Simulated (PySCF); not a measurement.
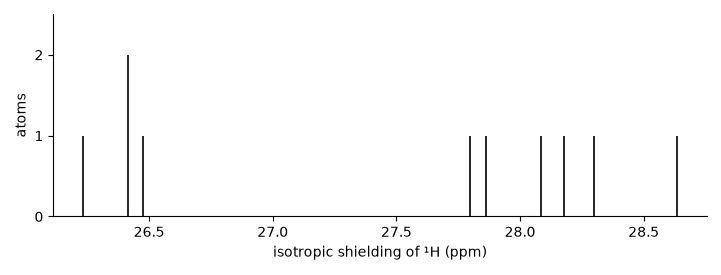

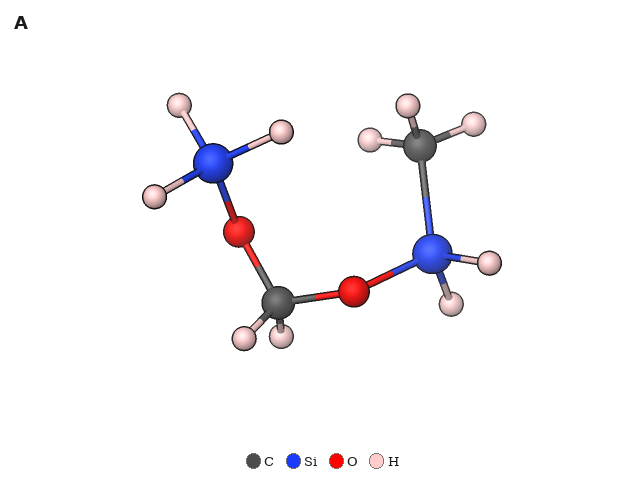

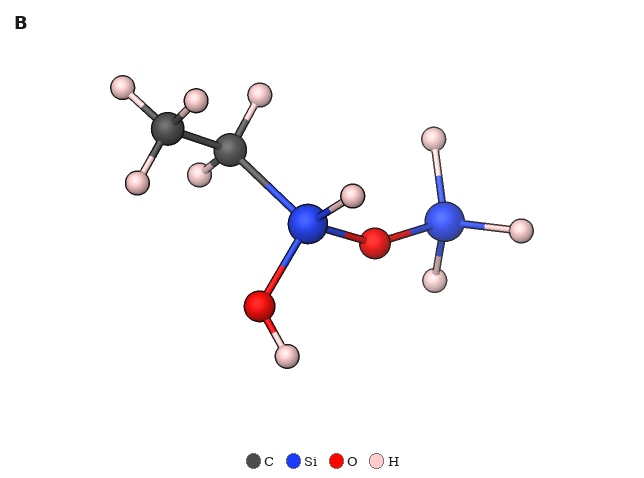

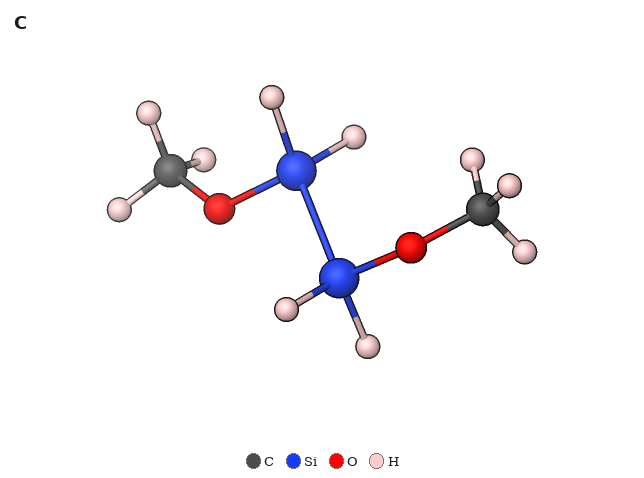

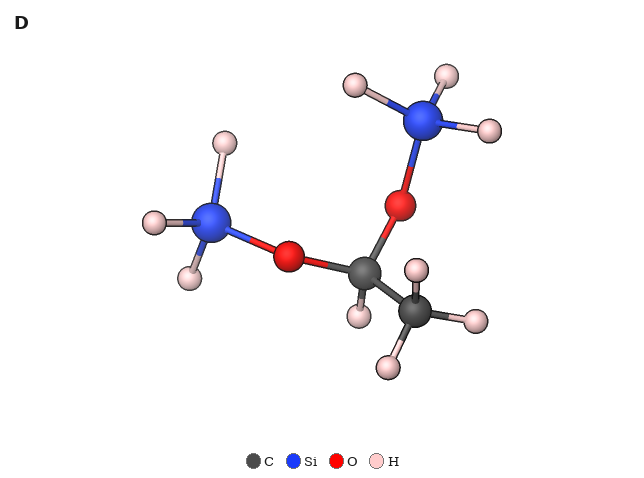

The sticks are computed shieldings of one of the molecules, for one fixed geometry (GFN2-xTB) with near-equal lines merged to their mean. Low shielding means a high chemical shift. Method: GIAO PBE0/pcSseg-1 NMR shielding, non-relativistic, gas phase (PySCF 2.14.0).

**Match the spectrum to a structure.**

C, `CO[SiH2][SiH2]OC`. Its 10 H atoms give lines at 26.23, 26.42 (2 atoms), 26.48, 27.80, 27.86, 28.08, 28.18, 28.30, 28.63 ppm.

The geometry is semi-empirical. Around Si such bond lengths and angles can be off by a tenth of an ångström or more and by several degrees, and values that hang on the shape move with them.

Cost: 4 timed runs behind this (PBE0/pcSseg-1 NMR shielding; inputs of 16 atoms) needed 24 to 25 s of wall time each, on one thread of Arm Neoverse V1. The hosts were shared, so the times are rough.
